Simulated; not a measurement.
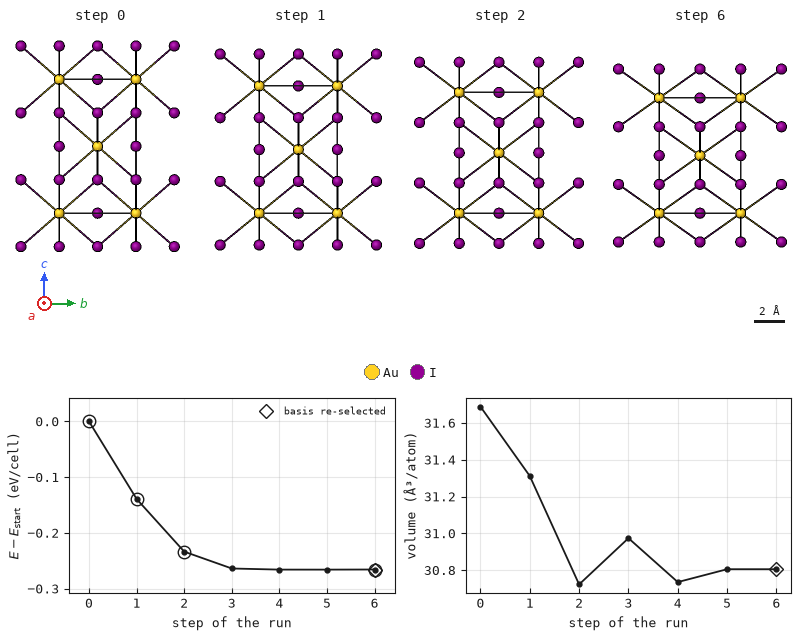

Frames of a relaxation of crystalline AuI₃ (a generated structure, set up in I4/mmm), marked on the history of the run. A ball-and-stick model of the conventional cell (2 times the calculation's cell), seen along the a axis. Lengths and directions refer to the drawn axes.

Computed with DFT PBE, scalar-relativistic, plane waves, PAW.

The input:
```yaml
crystal:
  lattice:
    - [-2.62858559, 2.62858559, 4.58625077]
    - [2.62858559, -2.62858559, 4.58625077]
    - [2.62858559, 2.62858559, -4.58625077]
  atoms:
    - { symbol: Au, position: [0.0, 0.0, 0.0] }
    - { symbol: I, position: [0.25, 0.75, 0.5] }
    - { symbol: I, position: [0.75, 0.25, 0.5] }
    - { symbol: I, position: [0.5, 0.5, 0.0] }
basis:
  ecutwfc: 420
kpoints:
  mp_grid: { grid: [12, 12, 12] }
hamiltonian:
  xc: pbe
scf:
  occupations: { method: gaussian, width: 0.1 }
output:
  forces: true
  stress: true
  eigenvalues: true
  write_density: true
  write_potential: true
  elf: true
  volumetric_format: npy
relax:
  adjacent_minimum: "off"
  f_tol: 0.01
  max_steps: 80
  cell: { stress_tol: 0.05 }
```

Run as
```bash
dft run input.yaml --threads 1 --pin off --max-ram 2560MiB --backend cpu --events-out ev --progress --plain --runs-dir out
```

> Describe the path.

After 5 accepted moves (6 points after the start) the energy has fallen by 0.266 eV per cell of the calculation. All forces vanish by symmetry, so only the cell relaxes. The pressure goes from −0.22 to 0.00 GPa. At 1 point the geometry stayed and the basis and grid were re-selected for the new cell (energy shift of 0.2 meV per cell of the calculation at most each time). The atoms keep their places relative to the cell (all moves are under 0.005 Å). Cell: a = b 5.257 → 5.585 Å (+6.2 %), c 9.173 → 7.901 Å (−13.9 %). Volume −2.8 %. Some distances before and after: Au1–I2 3.488 → 3.420 Å. The space group (tolerance 0.01 Å) goes from I4/mmm (No. 139) to Fm-3m (No. 225). The run took 12 min on 1 thread of Intel(R) Xeon(R) Processor @ 2.50GHz (Skylake/Cascade Lake), on a shared host, peak memory 0.86 GiB. Energy changes below include the shifts from bases selected anew. From step 0 to 1: volume −1.2 %, energy −0.139 eV per cell of the calculation. From step 1 to 2: volume −1.9 %, energy −94.5 meV per cell of the calculation. From step 2 to 6: volume +0.3 %, energy −32.0 meV per cell of the calculation.

| step | E − E(0), meV/atom | pressure, GPa | volume, Å³/atom | note |
| --- | --- | --- | --- | --- |
| 0 | 0.00 | -0.22 | 31.689 |  |
| 1 | -34.76 | -0.19 | 31.312 |  |
| 2 | -58.38 | 0.16 | 30.723 |  |
| 3 | -65.93 | -0.16 | 30.974 |  |
| 4 | -66.43 | 0.07 | 30.736 |  |
| 5 | -66.44 | 0.00 | 30.806 |  |
| 6 | -66.39 | 0.00 | 30.806 | same geometry, new basis |
